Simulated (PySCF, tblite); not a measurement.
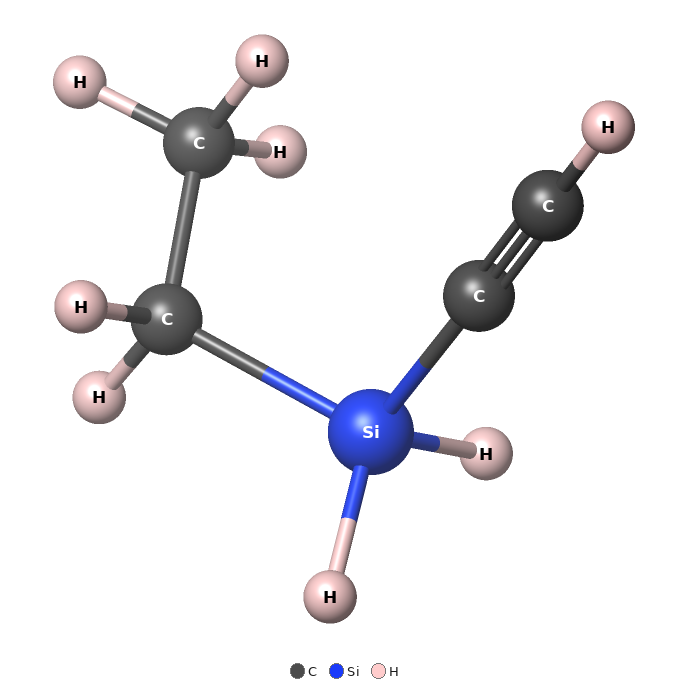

A ball-and-stick model of a molecule. Double and triple bonds are drawn as two and three sticks.

The geometry was computed by an optimisation with GFN2-xTB. A GFN2-xTB frequency run at this geometry shows a minimum.

**What is the molecular formula?**

C₄H₈Si, 13 atoms: 4 carbon, 8 hydrogen and 1 silicon.

**What is the point group of this geometry?**

C1.

**Write the SMILES.**

C#C[SiH2]CC

The parts below concern this one geometry. Atoms keep their numbers from picture to picture.

**Geometry**

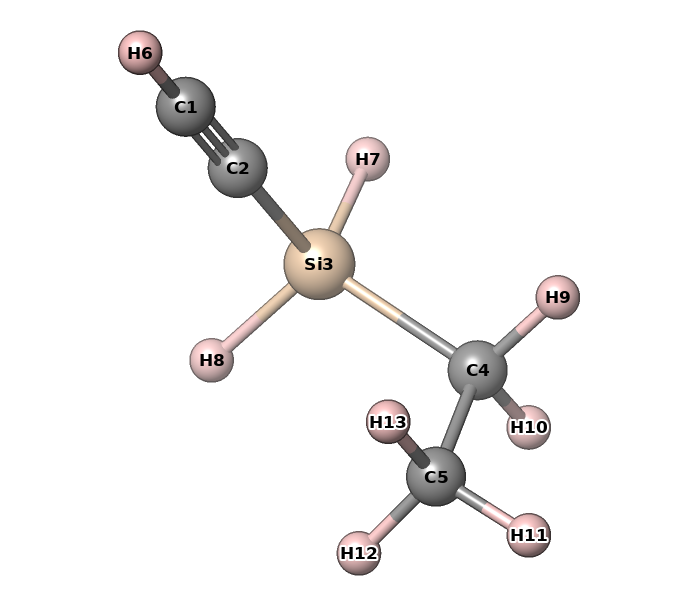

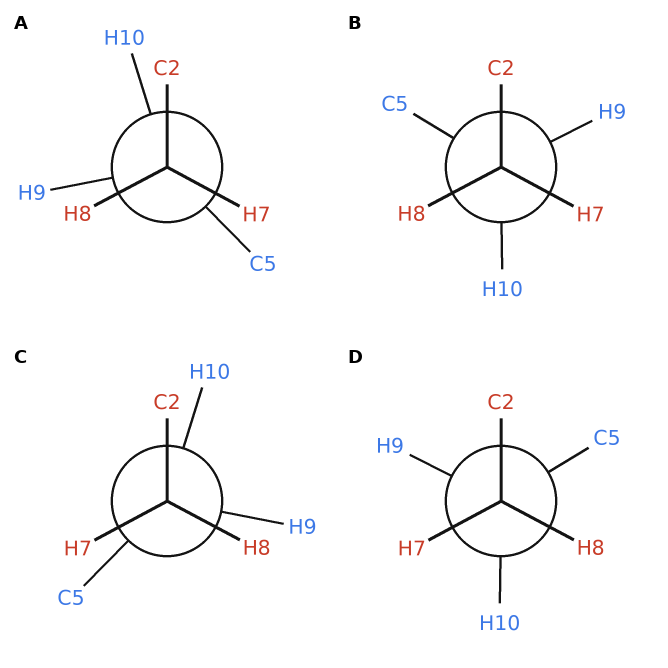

Depth is shown by fading: the farther an atom, the more it takes the colour of the background. Bonds that would overlap in a projection are set slightly apart. A GFN2-xTB frequency run at this geometry shows a minimum.

**Which Newman projection shows the view along Si3–C4, with Si3 in front?**

D. The torsion angle C2–Si3–C4–C5 is 59°, synclinal (gauche).

**Dipole moment**

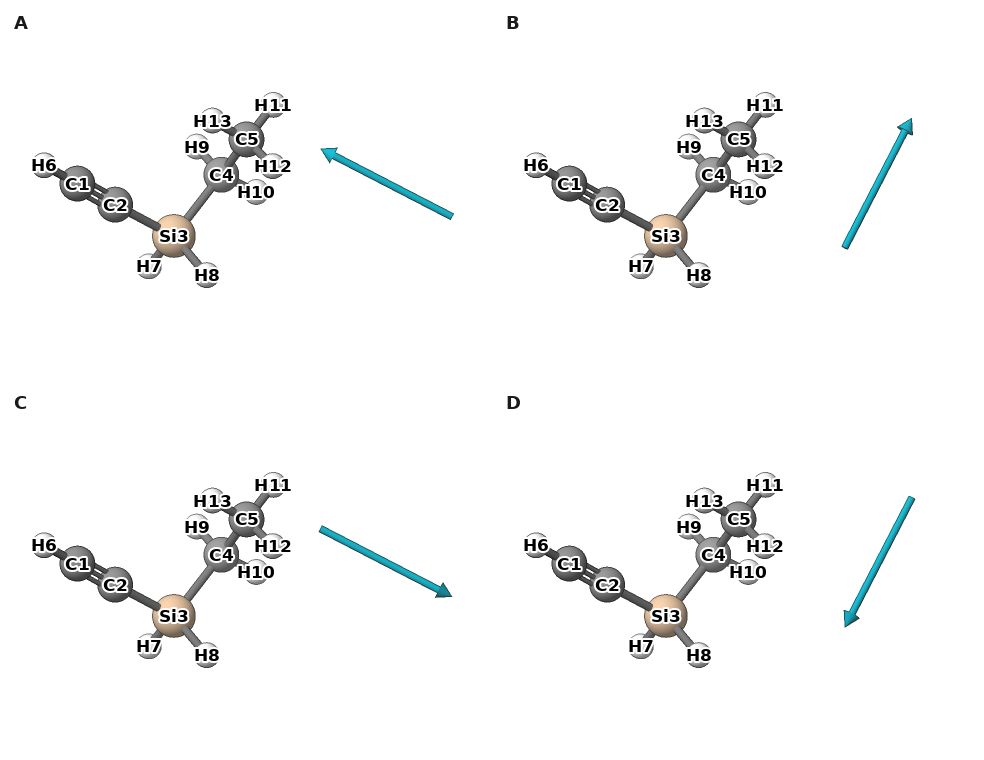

The same molecule four times, each with an arrow. A GFN2-xTB frequency run at this geometry shows a minimum. Level of theory: PBE0/pcSseg-1, gas phase (PySCF 2.14.0).

**Which arrow points along the dipole moment, from the negative to the positive end?**

B. The dipole moment is 0.63 D; it points from the side of H7, H8 to the side of H11 (the outermost atoms at the two ends).

**Core levels**

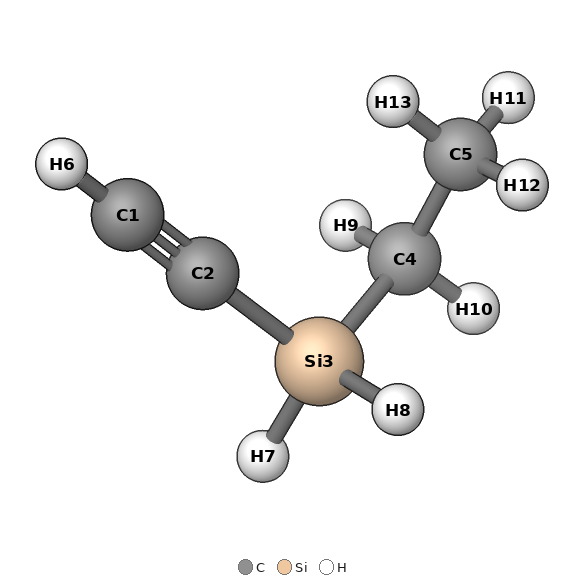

A GFN2-xTB frequency run at this geometry shows a minimum. Method: delta-SCF UKS SCAN, pcX-2 on the ionised atom, pcseg-1 elsewhere, spin-free X2C (PySCF 2.14.0).

Give the core-electron binding energies (to vacuum; p and d levels without spin–orbit splitting) of C1 1s, C2 1s, Si3 1s, Si3 2p, C4 1s, C5 1s.

```json
{"atom": "C1", "level": "1s", "binding energy (eV)": "290.3"}
{"atom": "C2", "level": "1s", "binding energy (eV)": "290.1"}
{"atom": "Si3", "level": "1s", "binding energy (eV)": "1846.6"}
{"atom": "Si3", "level": "2p", "binding energy (eV)": "107.0"}
{"atom": "C4", "level": "1s", "binding energy (eV)": "290.1"}
{"atom": "C5", "level": "1s", "binding energy (eV)": "290.5"}
```

**Polarisability**

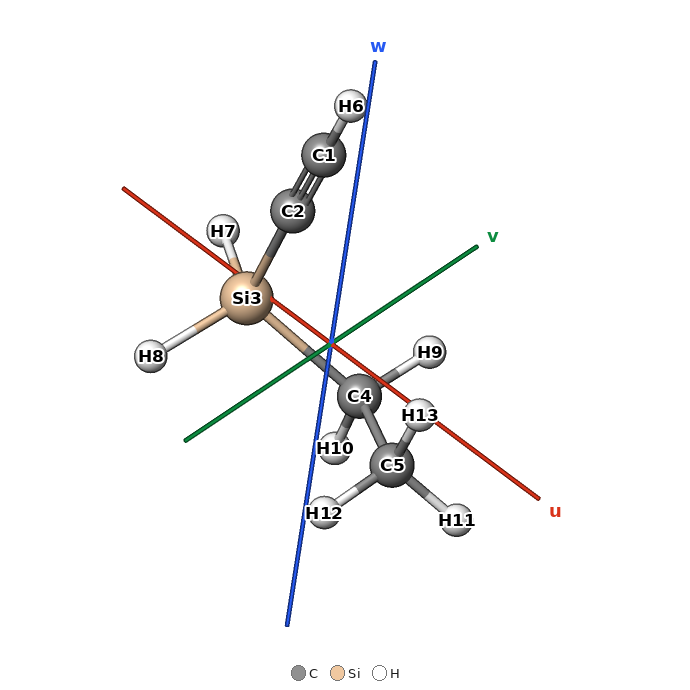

The lines u, v and w are the principal axes of the static dipole polarisability. A GFN2-xTB frequency run at this geometry shows a minimum. Level of theory: CAM-B3LYP/def2-SVPD (PySCF 2.14.0).

**Along which axis is the molecule most polarisable, and along which least?**

Most along w, least along v.

**Give the three principal values.**

u 70.2, v 60.1, w 86.9 bohr³; mean 72.4, anisotropy 23.4 bohr³.

The geometry is semi-empirical. Around Si such bond lengths and angles can be off by a tenth of an ångström or more and by several degrees, and values that hang on the shape move with them.

Time and hardware: timed runs behind this (inputs of 13 atoms), wall time on one thread of Arm Neoverse V2. For example: PBE0/pcSseg-1 NMR shielding in PySCF, 15 s; TDDFT CAM-B3LYP/def2-SVPD in PySCF, 18 s. Each time covers all that its run computed. The hosts were shared with other jobs.
